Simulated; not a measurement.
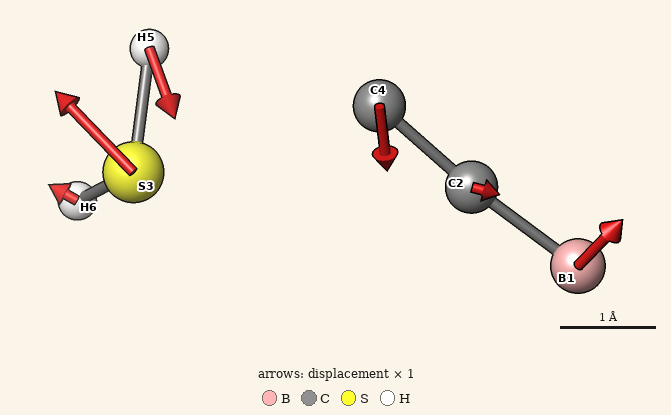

A relaxation of C$_{2}$H$_{2}$BS (multiplicity 2). The starting structure is drawn; red arrows show the displacements, at their true length. The two geometries are superimposed by the best rigid fit.

The picture is a ball-and-stick view, seen at a tilt.



Level of theory: UKS PBE0-D4/def2-TZVP.

Input file:
```yaml
crystal:
  periodic: [false, false, false]
  atoms:
    - {symbol: B, position_ang: [0.492485, -2.841784, 1.302556]}
    - {symbol: C, position_ang: [0.113249, -1.900500, 0.343000]}
    - {symbol: S, position_ang: [0.403851, 1.680803, -0.477345]}
    - {symbol: C, position_ang: [-0.299022, -1.116160, -0.606874]}
    - {symbol: H, position_ang: [-0.897123, 1.678807, -0.868887]}
    - {symbol: H, position_ang: [0.213711, 2.768824, 0.328701]}
basis:
  gaussian: {orbitals: def2-TZVP}
magnetization: {spin_polarized: true, initial_magnetization: 1}
hamiltonian: {xc: pbe0, dispersion: d4}
relax: {f_tol: 0.005, max_steps: 200}
```

Run as
```bash
dft run in.yaml --threads 2 --pin off --events-out ev --progress --plain --max-ram 4352MiB
```

Which element moves most?

Answer. Sulfur: up to 1.24 Å, against 0.88 Å for hydrogen.

Describe the change and its energy.

Answer. After 36 accepted moves (45 points after the start) the energy has fallen by 3.43 kcal/mol. The largest force component goes from 1 to 0.0045 eV/Å. The line search rejected the trial steps at points 12, 14, 22, 27, 29, 33, 39, 41 and more of the run, counted from 0. The forces were under the threshold at step 38 (counted from 0), but the run went on from there. S3 moves most after the best rigid fit: 1.24 Å. Largest moves by element: S 1.24 Å, H 0.88 Å, C 0.85 Å, B 0.84 Å. Near-neighbour distances that change, for instance: C2–C4 1.299 → 1.272 Å, S3–H6 1.367 → 1.341 Å, B1–C2 1.397 → 1.374 Å, S3–H5 1.359 → 1.349 Å. Bond angles that change, for instance: B1–C2–C4 174.6° → 179.5°. The run took 2.2 min on 2 threads of Arm Neoverse V2, on a shared host.

Limits of the set-up: the start holds two separate molecules, 2.9 Å apart at their closest, whose relative position is a soft coordinate.
